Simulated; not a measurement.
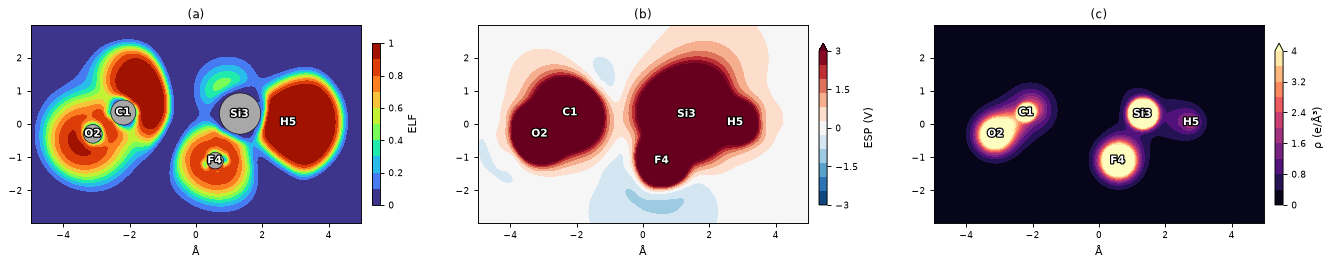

*CO···FH3Si (SMILES [C-]#[O+].[SiH3]F). (a) electron localisation function; (b) molecular electrostatic potential; (c) total electron density on the plane of atoms F4, Si3 and H5. Grey discs cover the atomic cores in the ELF map.*

Geometry: PBE0-D4/def2-TZVP.

Level of theory: RKS PBE0-D4/def2-TZVPPD.

| atom | x (Å) | y (Å) | z (Å) |
| --- | --- | --- | --- |
| C | -0.3858 | -0.5373 | -2.2820 |
| O | -0.1543 | -0.1808 | -3.3213 |
| Si | 0.0885 | 0.1146 | 1.1436 |
| F | 0.7664 | 1.1252 | 0.1013 |
| H | 0.4212 | 0.5878 | 2.5088 |
| H | 0.6411 | -1.2403 | 0.9165 |
| H | -1.3771 | 0.1307 | 0.9331 |

> Read the bonding off the picture.

The plane passes through C, O, Si, F and H nuclei. C1···Si3 (3.52 Å): the density falls to about 0.03 e/Å³ on the way; the ELF dips to about 0 between them (a non-bonded, intermolecular contact). C–O (1.12 Å): ρ at the midpoint is about 4.3 e/Å³; the ELF peaks at about 0.85 between the atoms (a short, multiple covalent bond). Si–F (1.60 Å): ρ is about 1.2 e/Å³ halfway; the ELF peaks at about 0.85 in the valence shell of F, 0.6 Å from its nucleus, and is about 0.55 at the midpoint. Si–H (1.48 Å): the density is about 0.84 e/Å³ at the midpoint; the ELF climbs to about 1 towards the hydrogen, as it does in any bond to H. The ELF also peaks beside F4 and O2, away from the bonds: lone-pair regions. Outside the dense part of the complex the potential is most negative (−0.9 V) near F4.

The PBE0-D4/def2-TZVPPD run behind this (7 atoms in its input) needed 2 s on 4 threads of Arm Neoverse V1. Launch command: `dft run in.yaml --threads 4 --pin off --events-out ev --progress --plain --max-ram 9574MiB`. The host was shared, and the program was a development build.
